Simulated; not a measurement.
# Hf3TiO8: from a guess to a relaxed structure

Aim: relax a trial structure of Hf3TiO8 and see where it ends.

Method: DFT PBE, scalar-relativistic, plane waves, PAW.

## (1) Starting point

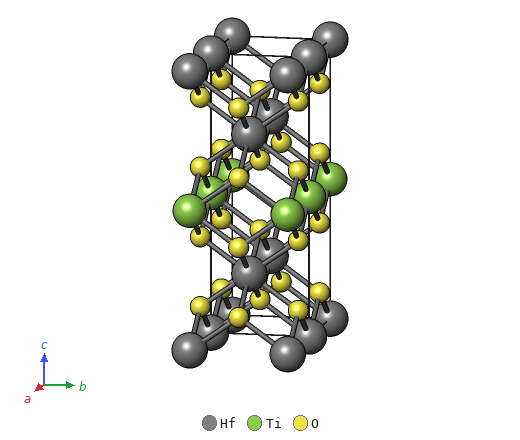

Start, viewed slightly off an axis; hafnium grey, titanium green, oxygen yellow. 2×1×1 cells are drawn. Atoms on the faces are drawn again on the opposite ones.

Structure file:

```
Hf Ti O
1.0
     3.72071    0.00000    0.00000
     0.00000    3.72071    0.00000
     0.00000    0.00000   10.52374
Hf Ti O
3 1 8
Cartesian
  0.0000 0.0000 0.0000
  1.8604 1.8604 2.6309
  1.8604 1.8604 7.8928
  0.0000 0.0000 5.2619
  1.8604 0.0000 1.3155
  0.0000 1.8604 3.9464
  1.8604 0.0000 6.5773
  0.0000 1.8604 9.2083
  1.8604 0.0000 3.9464
  0.0000 1.8604 6.5773
  1.8604 0.0000 9.2083
  0.0000 1.8604 1.3155
```

The start is an ordering of an alloy on its end members' structure types: elements ordered on the sites of the HfO2 type, Hf/Ti on Hf (P4/mmm, No. 123).

## (2) A first look at the guess

The input, input.yaml:

```yaml
crystal:
  lattice:
    - [3.72070528, 0.0, 0.0]
    - [0.0, 3.72070528, 0.0]
    - [0.0, 0.0, 10.52374373]
  atoms:
    - { symbol: Hf, position: [0.0, 0.0, 0.0] }
    - { symbol: Hf, position: [0.5, 0.5, 0.25] }
    - { symbol: Hf, position: [0.5, 0.5, 0.75] }
    - { symbol: Ti, position: [0.0, 0.0, 0.5], spin: 1.0 }
    - { symbol: O, position: [0.5, 0.0, 0.125] }
    - { symbol: O, position: [0.0, 0.5, 0.375] }
    - { symbol: O, position: [0.5, 0.0, 0.625] }
    - { symbol: O, position: [0.0, 0.5, 0.875] }
    - { symbol: O, position: [0.5, 0.0, 0.375] }
    - { symbol: O, position: [0.0, 0.5, 0.625] }
    - { symbol: O, position: [0.5, 0.0, 0.875] }
    - { symbol: O, position: [0.0, 0.5, 0.125] }
basis:
  ecutwfc: 420
kpoints:
  mp_grid: { grid: [6, 6, 2] }
hamiltonian:
  xc: pbe
scf:
  occupations: { method: gaussian, width: 0.1 }
  lower_state_search: "off"
output:
  forces: true
  stress: true
  eigenvalues: true
  populations: true
magnetization:
  spin_polarized: true
```

On the command line:

```bash
$ dft run input.yaml --threads 1 --pin off --max-ram 2560MiB --backend cpu --events-out ev --progress --plain --runs-dir out
```

The log of the run, shortened:

```text
Warning: RAYON_NUM_THREADS=1 ignored (pool sized by the plan → 1); use --threads N
[...]
Pseudopotentials: kind: paw
Pseudopotential: Hf, paw, valence charge 26, recommended cutoff 420 eV (normal), Hf.paw
Pseudopotential: Ti, paw, valence charge 12, recommended cutoff 420 eV (normal), Ti.paw
Pseudopotential: O, paw, valence charge 6, recommended cutoff 420 eV (normal), O.paw
Functional definition: PBE
[...]
Crystal: 12 atoms, lattice volume = 145.687 Å³
Basis set: ecut = 420 eV, 2875 PW (Γ), exchange–correlation on 50×50×144 points (8 copies of the dense FFT grid, shifted against one another)
Bands: 84, of which v1, the nominal top of the filled ones, is band 69 counted from 1 (68 counted from 0)
Symmetry: 16 space group operations
Space group: P4/mmm (ITA 123), of the structure as read, at distance tolerance 5.3e-5 Å
[...]
WARN: the starting moments were not kept: the SCF closed with an absolute magnetisation of 1.5e-5 μB, where they sum to 1 μB in size (1 site). That is at most 0.1 of that sum. Measured as dr2_m measures the in/out step, that magnetisation stands 4.0e-11 eV from none, at or under the [...]
  atom   6  O      0.00000000     0.00000000     0.41260114
  atom   7  O      0.00000000     0.00000000    -0.41260114
  atom   8  O      0.00000000     0.00000000     0.00461674
[...]
--- Stress (GPa, compression-positive) ---
      -23.391771       0.000000       0.000000
        0.000000     -23.391771       0.000000
        0.000000       0.000000     -23.753435
  P = ⅓ Tr σ = -23.5123 GPa (-235.123 kbar)
--- Band table (eV; the first three rows and the last of 40) ---
[...]
--- Löwdin populations: 12 sites ---
  site symbol       q [e]    m [muB]
     0     Hf     24.4614    -0.0000
     1     Hf     24.4661    -0.0000
     2     Hf     24.4661    -0.0000
     3     Ti     10.5103    -0.0000
     4      O      6.7182     0.0000
     5      O      6.7036     0.0000
     6      O      6.7036     0.0000
     7      O      6.7182     0.0000
     8      O      6.7036     0.0000
     9      O      6.7036     0.0000
    10      O      6.7182     0.0000
    11      O      6.7182     0.0000
  spilling = 0.002963 (of n_electrons = 138.000000)
```

It took 1.7 min on 1 thread of Intel Xeon at 2.50GHz (Skylake/Cascade Lake), shared host; peak memory 0.69 GiB.

By site:

```csv
atom,Löwdin electrons
Hf1,24.46
Hf2,24.47
Hf3,24.47
Ti4,10.51
O5,6.72
O6,6.70
O7,6.70
O8,6.72
O9,6.70
O10,6.70
O11,6.72
O12,6.72
```

The Löwdin counts miss 0.41 of the 138 electrons, which the atomic orbitals do not span, so they are no charges.

The probe gives pressure -23.5 GPa, largest force 0.41 eV/Å, gap on this mesh 1.08 eV. A guess like this is first relaxed loosely on the coarse mesh.

(Continued in part 2 of 3.)
